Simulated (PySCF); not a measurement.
**BO (doublet): density, localisation and related maps**

```xyz
2

B     0.0000    0.0000   -0.7126
O     0.0000    0.0000    0.4904
```

Computed with PBE0/cc-pVTZ(-PP), non-relativistic Hamiltonian with scalar-relativistic core potentials where named, at a bond length of 1.203 Å in PySCF 2.14.0.

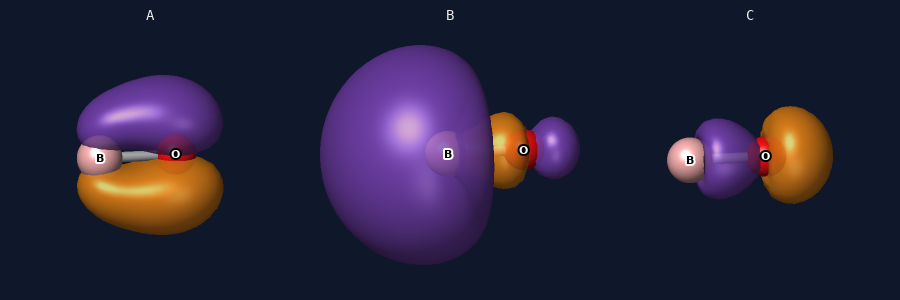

Figure 1. Three frontier β-spin orbitals, each drawn at the value that holds 80 % of its norm (orange and purple are the two phases), in no order; of a degenerate pair one member is drawn.

**Name the orbitals and rank them from lowest to highest energy.**

Orbital C: σ, occupied in this spin, −12.29 eV; mainly on O (85 %).
Orbital A: π, occupied in this spin, −10.64 eV; mainly on O (75 %).
Orbital B: σ, empty in this spin, −4.33 eV; mainly on B (100 %).

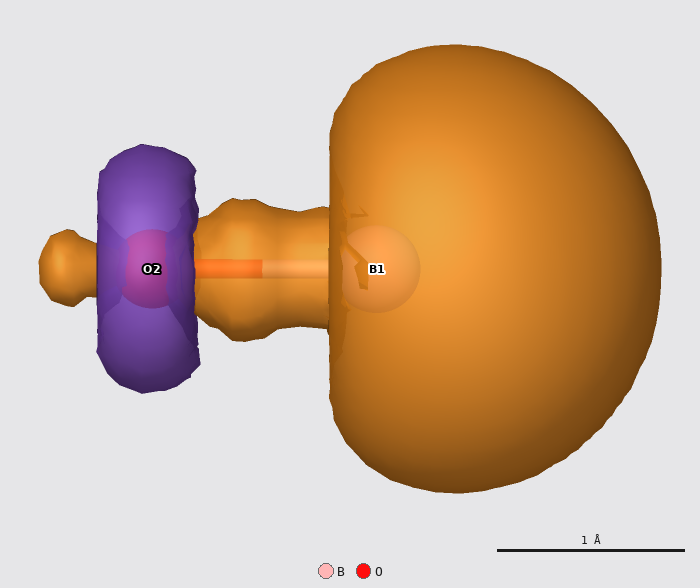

Figure 2. Isosurfaces of the spin density (α minus β) at +0.04 (orange) and −0.04 e/Å³ (purple), seen from one side.

**Describe the spin distribution.**

The unpaired spin (1 electron) lies mostly on B1 (about 1.0), in electrons by Hirshfeld's partition.

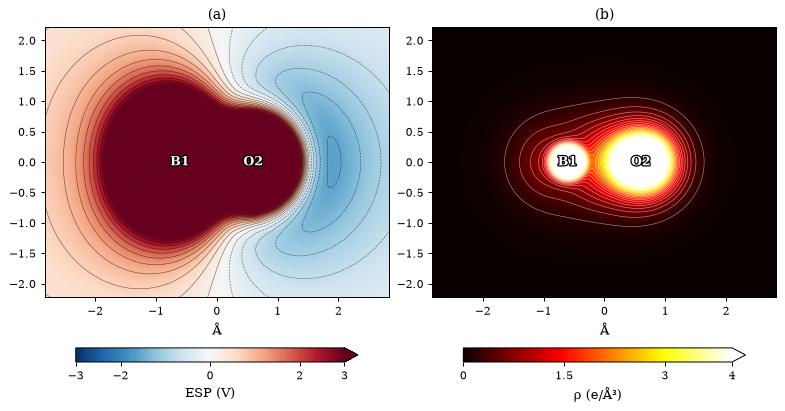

Figure 3. (a) electrostatic potential; (b) electron density on a plane that holds the molecular axis.

**Interpret the plot.**

The plane passes through B and O nuclei. B–O (1.20 Å): ρ is about 3 e/Å³ halfway. Outside the dense part of the molecule the potential is most negative (−1.6 V) near O2.
